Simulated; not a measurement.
## C2H4N: molecular dynamics (part 1 of 3)

System: C2H4N, multiplicity 2.
Method: UKS PBE-D4/def2-SVP.

It belongs to a series of runs on one base structure; here: dynamics from the highest image of the converged band.

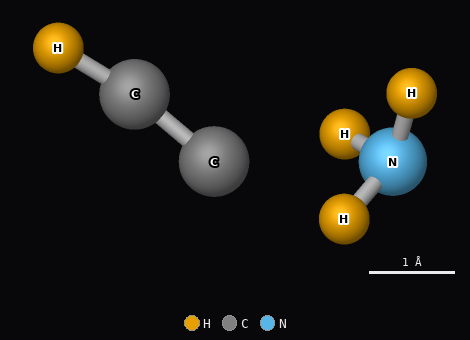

The input geometry (ball-and-stick view, seen at a tilt).

**Input**
```yaml
crystal:
  periodic: [false, false, false]
  atoms:
    - { symbol: H, position_ang: [-0.673815, -0.902183, 0.762349] }
    - { symbol: C, position_ang: [0.81605, -0.457869, -0.137156] }
    - { symbol: C, position_ang: [1.62429, 0.228213, -0.783642] }
    - { symbol: "N", position_ang: [-1.443768, -0.185669, 0.703805] }
    - { symbol: H, position_ang: [2.4515, 0.668831, -1.329564] }
    - { symbol: H, position_ang: [-1.689516, -0.057177, -0.287205] }
    - { symbol: H, position_ang: [-1.08464, 0.705855, 1.071413] }
magnetization:
  spin_polarized: true
  initial_magnetization: 1
basis:
  gaussian: { orbitals: def2-SVP }
hamiltonian:
  xc: pbe
  dispersion: d4
md:
  timestep: 0.5
  n_steps: 200
  ensemble: nve
  temperature: 300.0
  initial_velocities: maxwell_boltzmann
  seed: 2693
```

Run as:
```bash
dft run input.yaml --threads 2 --pin off --max-ram 3072MiB --backend cpu --events-out ev --progress --plain --runs-dir out
```

**What the program printed**
```
Engine: dft, aarch64-unknown-linux-gnu
Functional definition: PBE
  parameter kappa = 0.804
  parameter beta = 0.06672455060314922
  exchange = pbe_x(kappa = kappa, mu = beta*pi^2/3)
  correlation = pbe_c(beta = beta)
720 factors; their error is unknown
mean field evaluation 1: about -3609.1641 eV, gradient 3.9e1 eV
mean field evaluation 2: about -3600.6775 eV, gradient 5.6e1 eV
mean field evaluation 4: about -3616.5912 eV, gradient 2.9e0 eV
mean field evaluation 8: about -3616.6362 eV, gradient 1.4e-1 eV
mean field evaluation 16: about -3616.6077 eV, gradient 5.2e-4 eV
mean field -3616.60769772 eV, -132.9078814664 hartree, gradient 4.2e-5 eV, S^2 0.755020; 2 other end points of the search recorded, 0 dependent functions left out
the calculation of the forces begins
reference -3616.60772395 eV, -132.9078824303 hartree; 12, 11 occupied and 50, 51 virtual orbitals, 720 factors
md step     0: t =     0.00 fs  T =   300.0 K  F+E_penalty+E_count = -3616.68153903 eV  E_kin = 0.193890 eV  conserved = -3616.48764903 eV  (60 SCF iters)
these checks for a lower state are left out or cut short: starts, cluster_reference, orbital_swaps, neighbouring_geometries, increment
720 factors; their error is unknown
mean field evaluation 32: about -3616.6007 eV, gradient 6.2e-4 eV
mean field -3616.60074999 eV, -132.9076261421 hartree, gradient 1.2e-5 eV, S^2 0.754957; 0 other end points of the search recorded, 0 dependent functions left out
the calculation of the forces begins
reference -3616.60077620 eV, -132.9076271052 hartree; 12, 11 occupied and 50, 51 virtual orbitals, 720 factors
md step     1: t =     0.50 fs  T =   289.3 K  F+E_penalty+E_count = -3616.67453877 eV  E_kin = 0.186966 eV  conserved = -3616.48757239 eV  (37 SCF iters)
[... from here on the SCF iterations and repeated set-up lines of each step are left out, up to the last step ...]
md step     2: t =     1.00 fs  T =   260.2 K  F+E_penalty+E_count = -3616.65536947 eV  E_kin = 0.168162 eV  conserved = -3616.48720707 eV  (39 SCF iters)
md step     3: t =     1.50 fs  T =   221.7 K  F+E_penalty+E_count = -3616.62995668 eV  E_kin = 0.143295 eV  conserved = -3616.48666179 eV  (38 SCF iters)
md step     4: t =     2.00 fs  T =   186.7 K  F+E_penalty+E_count = -3616.60685812 eV  E_kin = 0.120689 eV  conserved = -3616.48616958 eV  (39 SCF iters)
md step     5: t =     2.50 fs  T =   166.7 K  F+E_penalty+E_count = -3616.59369501 eV  E_kin = 0.107725 eV  conserved = -3616.48597023 eV  (39 SCF iters)
md step     6: t =     3.00 fs  T =   166.2 K  F+E_penalty+E_count = -3616.59356552 eV  E_kin = 0.107416 eV  conserved = -3616.48614952 eV  (39 SCF iters)
md step     7: t =     3.50 fs  T =   181.3 K  F+E_penalty+E_count = -3616.60375772 eV  E_kin = 0.117178 eV  conserved = -3616.48657972 eV  (39 SCF iters)
md step     8: t =     4.00 fs  T =   202.1 K  F+E_penalty+E_count = -3616.61761030 eV  E_kin = 0.130589 eV  conserved = -3616.48702134 eV  (39 SCF iters)
md step     9: t =     4.50 fs  T =   217.9 K  F+E_penalty+E_count = -3616.62808358 eV  E_kin = 0.140801 eV  conserved = -3616.48728304 eV  (37 SCF iters)
md step    10: t =     5.00 fs  T =   221.9 K  F+E_penalty+E_count = -3616.63072271 eV  E_kin = 0.143418 eV  conserved = -3616.48730498 eV  (38 SCF iters)
md step    11: t =     5.50 fs  T =   212.9 K  F+E_penalty+E_count = -3616.62471531 eV  E_kin = 0.137577 eV  conserved = -3616.48713832 eV  (39 SCF iters)
md step    12: t =     6.00 fs  T =   194.0 K  F+E_penalty+E_count = -3616.61224467 eV  E_kin = 0.125364 eV  conserved = -3616.48688034 eV  (39 SCF iters)
md step    13: t =     6.50 fs  T =   170.9 K  F+E_penalty+E_count = -3616.59705591 eV  E_kin = 0.110434 eV  conserved = -3616.48662225 eV  (39 SCF iters)
md step    14: t =     7.00 fs  T =   149.5 K  F+E_penalty+E_count = -3616.58303565 eV  E_kin = 0.096609 eV  conserved = -3616.48642659 eV  (39 SCF iters)
md step    15: t =     7.50 fs  T =   134.4 K  F+E_penalty+E_count = -3616.57319559 eV  E_kin = 0.086872 eV  conserved = -3616.48632399 eV  (39 SCF iters)
md step    16: t =     8.00 fs  T =   128.2 K  F+E_penalty+E_count = -3616.56914210 eV  E_kin = 0.082824 eV  conserved = -3616.48631856 eV  (39 SCF iters)
md step    17: t =     8.50 fs  T =   130.9 K  F+E_penalty+E_count = -3616.57097465 eV  E_kin = 0.084581 eV  conserved = -3616.48639398 eV  (39 SCF iters)
md step    18: t =     9.00 fs  T =   140.8 K  F+E_penalty+E_count = -3616.57752221 eV  E_kin = 0.091002 eV  conserved = -3616.48652031 eV  (38 SCF iters)
md step    19: t =     9.50 fs  T =   155.0 K  F+E_penalty+E_count = -3616.58680828 eV  E_kin = 0.100146 eV  conserved = -3616.48666258 eV  (39 SCF iters)
md step    20: t =    10.00 fs  T =   169.9 K  F+E_penalty+E_count = -3616.59660327 eV  E_kin = 0.109812 eV  conserved = -3616.48679140 eV  (40 SCF iters)
md step    21: t =    10.50 fs  T =   182.6 K  F+E_penalty+E_count = -3616.60489433 eV  E_kin = 0.118002 eV  conserved = -3616.48689256 eV  (41 SCF iters)
md step    22: t =    11.00 fs  T =   190.6 K  F+E_penalty+E_count = -3616.61012653 eV  E_kin = 0.123158 eV  conserved = -3616.48696886 eV  (41 SCF iters)
md step    23: t =    11.50 fs  T =   192.1 K  F+E_penalty+E_count = -3616.61119139 eV  E_kin = 0.124163 eV  conserved = -3616.48702836 eV  (40 SCF iters)
md step    24: t =    12.00 fs  T =   186.1 K  F+E_penalty+E_count = -3616.60733768 eV  E_kin = 0.120275 eV  conserved = -3616.48706288 eV  (40 SCF iters)
md step    25: t =    12.50 fs  T =   172.2 K  F+E_penalty+E_count = -3616.59830998 eV  E_kin = 0.111274 eV  conserved = -3616.48703572 eV  (40 SCF iters)
md step    26: t =    13.00 fs  T =   151.6 K  F+E_penalty+E_count = -3616.58487110 eV  E_kin = 0.097969 eV  conserved = -3616.48690205 eV  (40 SCF iters)
md step    27: t =    13.50 fs  T =   128.0 K  F+E_penalty+E_count = -3616.56939552 eV  E_kin = 0.082735 eV  conserved = -3616.48666006 eV  (40 SCF iters)
md step    28: t =    14.00 fs  T =   107.4 K  F+E_penalty+E_count = -3616.55579871 eV  E_kin = 0.069408 eV  conserved = -3616.48639076 eV  (37 SCF iters)
md step    29: t =    14.50 fs  T =    96.0 K  F+E_penalty+E_count = -3616.54827363 eV  E_kin = 0.062044 eV  conserved = -3616.48622968 eV  (39 SCF iters)
md step    30: t =    15.00 fs  T =    97.5 K  F+E_penalty+E_count = -3616.54928354 eV  E_kin = 0.063011 eV  conserved = -3616.48627207 eV  (79 SCF iters)
md step    31: t =    15.50 fs  T =   110.9 K  F+E_penalty+E_count = -3616.55816892 eV  E_kin = 0.071673 eV  conserved = -3616.48649598 eV  (38 SCF iters)
md step    32: t =    16.00 fs  T =   131.0 K  F+E_penalty+E_count = -3616.57145676 eV  E_kin = 0.084676 eV  conserved = -3616.48678124 eV  (37 SCF iters)
md step    33: t =    16.50 fs  T =   151.0 K  F+E_penalty+E_count = -3616.58461684 eV  E_kin = 0.097616 eV  conserved = -3616.48700081 eV  (37 SCF iters)
md step    34: t =    17.00 fs  T =   165.4 K  F+E_penalty+E_count = -3616.59397506 eV  E_kin = 0.106881 eV  conserved = -3616.48709414 eV  (37 SCF iters)
md step    35: t =    17.50 fs  T =   171.2 K  F+E_penalty+E_count = -3616.59770430 eV  E_kin = 0.110631 eV  conserved = -3616.48707299 eV  (37 SCF iters)
md step    36: t =    18.00 fs  T =   168.3 K  F+E_penalty+E_count = -3616.59574987 eV  E_kin = 0.108767 eV  conserved = -3616.48698272 eV  (37 SCF iters)
md step    37: t =    18.50 fs  T =   158.4 K  F+E_penalty+E_count = -3616.58921346 eV  E_kin = 0.102349 eV  conserved = -3616.48686437 eV  (37 SCF iters)
md step    38: t =    19.00 fs  T =   143.9 K  F+E_penalty+E_count = -3616.57975528 eV  E_kin = 0.093017 eV  conserved = -3616.48673840 eV  (37 SCF iters)
md step    39: t =    19.50 fs  T =   127.9 K  F+E_penalty+E_count = -3616.56926316 eV  E_kin = 0.082653 eV  conserved = -3616.48661060 eV  (37 SCF iters)
md step    40: t =    20.00 fs  T =   113.3 K  F+E_penalty+E_count = -3616.55972093 eV  E_kin = 0.073234 eV  conserved = -3616.48648682 eV  (38 SCF iters)
md step    41: t =    20.50 fs  T =   103.2 K  F+E_penalty+E_count = -3616.55307234 eV  E_kin = 0.066688 eV  conserved = -3616.48638399 eV  (39 SCF iters)
md step    42: t =    21.00 fs  T =   100.0 K  F+E_penalty+E_count = -3616.55092804 eV  E_kin = 0.064599 eV  conserved = -3616.48632898 eV  (39 SCF iters)
md step    43: t =    21.50 fs  T =   104.9 K  F+E_penalty+E_count = -3616.55413547 eV  E_kin = 0.067789 eV  conserved = -3616.48634664 eV  (38 SCF iters)
md step    44: t =    22.00 fs  T =   117.5 K  F+E_penalty+E_count = -3616.56239754 eV  E_kin = 0.075954 eV  conserved = -3616.48644392 eV  (39 SCF iters)
md step    45: t =    22.50 fs  T =   135.5 K  F+E_penalty+E_count = -3616.57417279 eV  E_kin = 0.087570 eV  conserved = -3616.48660273 eV  (39 SCF iters)
md step    46: t =    23.00 fs  T =   155.0 K  F+E_penalty+E_count = -3616.58696507 eV  E_kin = 0.100180 eV  conserved = -3616.48678548 eV  (39 SCF iters)
md step    47: t =    23.50 fs  T =   171.7 K  F+E_penalty+E_count = -3616.59791666 eV  E_kin = 0.110968 eV  conserved = -3616.48694873 eV  (39 SCF iters)
md step    48: t =    24.00 fs  T =   181.7 K  F+E_penalty+E_count = -3616.60449824 eV  E_kin = 0.117443 eV  conserved = -3616.48705484 eV  (37 SCF iters)
md step    49: t =    24.50 fs  T =   182.6 K  F+E_penalty+E_count = -3616.60511087 eV  E_kin = 0.118034 eV  conserved = -3616.48707673 eV  (36 SCF iters)
md step    50: t =    25.00 fs  T =   174.1 K  F+E_penalty+E_count = -3616.59950795 eV  E_kin = 0.112507 eV  conserved = -3616.48700119 eV  (39 SCF iters)
md step    51: t =    25.50 fs  T =   158.0 K  F+E_penalty+E_count = -3616.58898081 eV  E_kin = 0.102146 eV  conserved = -3616.48683523 eV  (39 SCF iters)
md step    52: t =    26.00 fs  T =   138.6 K  F+E_penalty+E_count = -3616.57620851 eV  E_kin = 0.089592 eV  conserved = -3616.48661608 eV  (41 SCF iters)
md step    53: t =    26.50 fs  T =   121.0 K  F+E_penalty+E_count = -3616.56464384 eV  E_kin = 0.078232 eV  conserved = -3616.48641199 eV  (40 SCF iters)
md step    54: t =    27.00 fs  T =   110.1 K  F+E_penalty+E_count = -3616.55745491 eV  E_kin = 0.071155 eV  conserved = -3616.48629991 eV  (41 SCF iters)
md step    55: t =    27.50 fs  T =   108.4 K  F+E_penalty+E_count = -3616.55636649 eV  E_kin = 0.070041 eV  conserved = -3616.48632516 eV  (41 SCF iters)
md step    56: t =    28.00 fs  T =   115.3 K  F+E_penalty+E_count = -3616.56099068 eV  E_kin = 0.074520 eV  conserved = -3616.48647075 eV  (41 SCF iters)
md step    57: t =    28.50 fs  T =   127.5 K  F+E_penalty+E_count = -3616.56908444 eV  E_kin = 0.082421 eV  conserved = -3616.48666384 eV  (40 SCF iters)
md step    58: t =    29.00 fs  T =   140.5 K  F+E_penalty+E_count = -3616.57763439 eV  E_kin = 0.090817 eV  conserved = -3616.48681690 eV  (39 SCF iters)
md step    59: t =    29.50 fs  T =   150.5 K  F+E_penalty+E_count = -3616.58416350 eV  E_kin = 0.097288 eV  conserved = -3616.48687513 eV  (37 SCF iters)
md step    60: t =    30.00 fs  T =   155.9 K  F+E_penalty+E_count = -3616.58757429 eV  E_kin = 0.100738 eV  conserved = -3616.48683656 eV  (36 SCF iters)
md step    61: t =    30.50 fs  T =   157.0 K  F+E_penalty+E_count = -3616.58820998 eV  E_kin = 0.101469 eV  conserved = -3616.48674128 eV  (37 SCF iters)
md step    62: t =    31.00 fs  T =   155.7 K  F+E_penalty+E_count = -3616.58728399 eV  E_kin = 0.100643 eV  conserved = -3616.48664144 eV  (37 SCF iters)
md step    63: t =    31.50 fs  T =   154.0 K  F+E_penalty+E_count = -3616.58611455 eV  E_kin = 0.099542 eV  conserved = -3616.48657303 eV  (37 SCF iters)
md step    64: t =    32.00 fs  T =   153.2 K  F+E_penalty+E_count = -3616.58558305 eV  E_kin = 0.099038 eV  conserved = -3616.48654459 eV  (36 SCF iters)
md step    65: t =    32.50 fs  T =   153.9 K  F+E_penalty+E_count = -3616.58599644 eV  E_kin = 0.099453 eV  conserved = -3616.48654347 eV  (36 SCF iters)
md step    66: t =    33.00 fs  T =   155.8 K  F+E_penalty+E_count = -3616.58726828 eV  E_kin = 0.100717 eV  conserved = -3616.48655093 eV  (36 SCF iters)
md step    67: t =    33.50 fs  T =   158.8 K  F+E_penalty+E_count = -3616.58919906 eV  E_kin = 0.102645 eV  conserved = -3616.48655421 eV  (38 SCF iters)
md step    68: t =    34.00 fs  T =   162.7 K  F+E_penalty+E_count = -3616.59167373 eV  E_kin = 0.105124 eV  conserved = -3616.48654997 eV  (38 SCF iters)
md step    69: t =    34.50 fs  T =   167.4 K  F+E_penalty+E_count = -3616.59471580 eV  E_kin = 0.108174 eV  conserved = -3616.48654148 eV  (38 SCF iters)
md step    70: t =    35.00 fs  T =   173.1 K  F+E_penalty+E_count = -3616.59843404 eV  E_kin = 0.111899 eV  conserved = -3616.48653484 eV  (38 SCF iters)
md step    71: t =    35.50 fs  T =   180.1 K  F+E_penalty+E_count = -3616.60292320 eV  E_kin = 0.116387 eV  conserved = -3616.48653574 eV  (38 SCF iters)
md step    72: t =    36.00 fs  T =   188.2 K  F+E_penalty+E_count = -3616.60816787 eV  E_kin = 0.121620 eV  conserved = -3616.48654762 eV  (61 SCF iters)
md step    73: t =    36.50 fs  T =   197.1 K  F+E_penalty+E_count = -3616.61398314 eV  E_kin = 0.127414 eV  conserved = -3616.48656882 eV  (38 SCF iters)
md step    74: t =    37.00 fs  T =   206.5 K  F+E_penalty+E_count = -3616.62002898 eV  E_kin = 0.133437 eV  conserved = -3616.48659214 eV  (37 SCF iters)
md step    75: t =    37.50 fs  T =   215.5 K  F+E_penalty+E_count = -3616.62590564 eV  E_kin = 0.139295 eV  conserved = -3616.48661073 eV  (37 SCF iters)
md step    76: t =    38.00 fs  T =   223.8 K  F+E_penalty+E_count = -3616.63127707 eV  E_kin = 0.144657 eV  conserved = -3616.48662054 eV  (36 SCF iters)
md step    77: t =    38.50 fs  T =   231.1 K  F+E_penalty+E_count = -3616.63599644 eV  E_kin = 0.149385 eV  conserved = -3616.48661162 eV  (36 SCF iters)
md step    78: t =    39.00 fs  T =   237.8 K  F+E_penalty+E_count = -3616.64027190 eV  E_kin = 0.153697 eV  conserved = -3616.48657491 eV  (36 SCF iters)
md step    79: t =    39.50 fs  T =   244.9 K  F+E_penalty+E_count = -3616.64478021 eV  E_kin = 0.158264 eV  conserved = -3616.48651611 eV  (37 SCF iters)
md step    80: t =    40.00 fs  T =   253.9 K  F+E_penalty+E_count = -3616.65056393 eV  E_kin = 0.164105 eV  conserved = -3616.48645891 eV  (37 SCF iters)
md step    81: t =    40.50 fs  T =   266.5 K  F+E_penalty+E_count = -3616.65867536 eV  E_kin = 0.172240 eV  conserved = -3616.48643582 eV  (37 SCF iters)
md step    82: t =    41.00 fs  T =   283.5 K  F+E_penalty+E_count = -3616.66969868 eV  E_kin = 0.183224 eV  conserved = -3616.48647457 eV  (36 SCF iters)
md step    83: t =    41.50 fs  T =   304.4 K  F+E_penalty+E_count = -3616.68335227 eV  E_kin = 0.196765 eV  conserved = -3616.48658728 eV  (37 SCF iters)
md step    84: t =    42.00 fs  T =   327.3 K  F+E_penalty+E_count = -3616.69833216 eV  E_kin = 0.211566 eV  conserved = -3616.48676605 eV  (38 SCF iters)
md step    85: t =    42.50 fs  T =   348.9 K  F+E_penalty+E_count = -3616.71246625 eV  E_kin = 0.225486 eV  conserved = -3616.48698028 eV  (38 SCF iters)
md step    86: t =    43.00 fs  T =   365.2 K  F+E_penalty+E_count = -3616.72320373 eV  E_kin = 0.236029 eV  conserved = -3616.48717479 eV  (38 SCF iters)
md step    87: t =    43.50 fs  T =   373.2 K  F+E_penalty+E_count = -3616.72845300 eV  E_kin = 0.241181 eV  conserved = -3616.48727157 eV  (36 SCF iters)
md step    88: t =    44.00 fs  T =   372.1 K  F+E_penalty+E_count = -3616.72770549 eV  E_kin = 0.240515 eV  conserved = -3616.48719054 eV  (36 SCF iters)
md step    89: t =    44.50 fs  T =   365.5 K  F+E_penalty+E_count = -3616.72310224 eV  E_kin = 0.236198 eV  conserved = -3616.48690382 eV  (36 SCF iters)
md step    90: t =    45.00 fs  T =   360.7 K  F+E_penalty+E_count = -3616.71965550 eV  E_kin = 0.233152 eV  conserved = -3616.48650325 eV  (35 SCF iters)
md step    91: t =    45.50 fs  T =   367.5 K  F+E_penalty+E_count = -3616.72372969 eV  E_kin = 0.237523 eV  conserved = -3616.48620716 eV  (35 SCF iters)
md step    92: t =    46.00 fs  T =   392.3 K  F+E_penalty+E_count = -3616.73980951 eV  E_kin = 0.253566 eV  conserved = -3616.48624345 eV  (35 SCF iters)
md step    93: t =    46.50 fs  T =   434.2 K  F+E_penalty+E_count = -3616.76730010 eV  E_kin = 0.280633 eV  conserved = -3616.48666730 eV  (35 SCF iters)
md step    94: t =    47.00 fs  T =   483.7 K  F+E_penalty+E_count = -3616.79988248 eV  E_kin = 0.312591 eV  conserved = -3616.48729182 eV  (34 SCF iters, 3 dispersion substeps)
md step    95: t =    47.50 fs  T =   526.9 K  F+E_penalty+E_count = -3616.82832849 eV  E_kin = 0.340515 eV  conserved = -3616.48781338 eV  (32 SCF iters, 3 dispersion substeps)
md step    96: t =    48.00 fs  T =   552.3 K  F+E_penalty+E_count = -3616.84498102 eV  E_kin = 0.356971 eV  conserved = -3616.48801022 eV  (33 SCF iters, 3 dispersion substeps)
md step    97: t =    48.50 fs  T =   555.8 K  F+E_penalty+E_count = -3616.84707275 eV  E_kin = 0.359229 eV  conserved = -3616.48784366 eV  (33 SCF iters, 3 dispersion substeps)
md step    98: t =    49.00 fs  T =   541.4 K  F+E_penalty+E_count = -3616.83736628 eV  E_kin = 0.349939 eV  conserved = -3616.48742747 eV  (34 SCF iters, 3 dispersion substeps)
md step    99: t =    49.50 fs  T =   519.2 K  F+E_penalty+E_count = -3616.82248424 eV  E_kin = 0.335546 eV  conserved = -3616.48693792 eV  (32 SCF iters, 3 dispersion substeps)
md step   100: t =    50.00 fs  T =   500.8 K  F+E_penalty+E_count = -3616.81021915 eV  E_kin = 0.323682 eV  conserved = -3616.48653681 eV  (32 SCF iters, 3 dispersion substeps)
md step   101: t =    50.50 fs  T =   496.2 K  F+E_penalty+E_count = -3616.80701060 eV  E_kin = 0.320684 eV  conserved = -3616.48632663 eV  (33 SCF iters, 3 dispersion substeps)
md step   102: t =    51.00 fs  T =   510.5 K  F+E_penalty+E_count = -3616.81629992 eV  E_kin = 0.329962 eV  conserved = -3616.48633839 eV  (33 SCF iters, 3 dispersion substeps)
md step   103: t =    51.50 fs  T =   543.8 K  F+E_penalty+E_count = -3616.83798240 eV  E_kin = 0.351438 eV  conserved = -3616.48654414 eV  (33 SCF iters, 3 dispersion substeps)
md step   104: t =    52.00 fs  T =   590.9 K  F+E_penalty+E_count = -3616.86879341 eV  E_kin = 0.381910 eV  conserved = -3616.48688363 eV  (32 SCF iters, 3 dispersion substeps)
md step   105: t =    52.50 fs  T =   643.6 K  F+E_penalty+E_count = -3616.90323009 eV  E_kin = 0.415937 eV  conserved = -3616.48729305 eV  (34 SCF iters, 3 dispersion substeps)
md step   106: t =    53.00 fs  T =   691.4 K  F+E_penalty+E_count = -3616.93458939 eV  E_kin = 0.446872 eV  conserved = -3616.48771722 eV  (33 SCF iters, 3 dispersion substeps)
md step   107: t =    53.50 fs  T =   723.9 K  F+E_penalty+E_count = -3616.95593145 eV  E_kin = 0.467834 eV  conserved = -3616.48809736 eV  (32 SCF iters, 3 dispersion substeps)
md step   108: t =    54.00 fs  T =   731.5 K  F+E_penalty+E_count = -3616.96112748 eV  E_kin = 0.472784 eV  conserved = -3616.48834330 eV  (35 SCF iters, 3 dispersion substeps)
md step   109: t =    54.50 fs  T =   708.7 K  F+E_penalty+E_count = -3616.94635983 eV  E_kin = 0.458040 eV  conserved = -3616.48832010 eV  (35 SCF iters, 3 dispersion substeps)
md step   110: t =    55.00 fs  T =   656.5 K  F+E_penalty+E_count = -3616.91218071 eV  E_kin = 0.424285 eV  conserved = -3616.48789617 eV  (34 SCF iters, 3 dispersion substeps)
```

Time and hardware: the PBE-D4/def2-SVP dynamics run behind this (7 atoms in its input) took 2.6 min of wall time on 2 threads of Arm Neoverse V2, with a peak memory of 0.11 GiB. The host was shared, so the time is rough. The program was a development build.
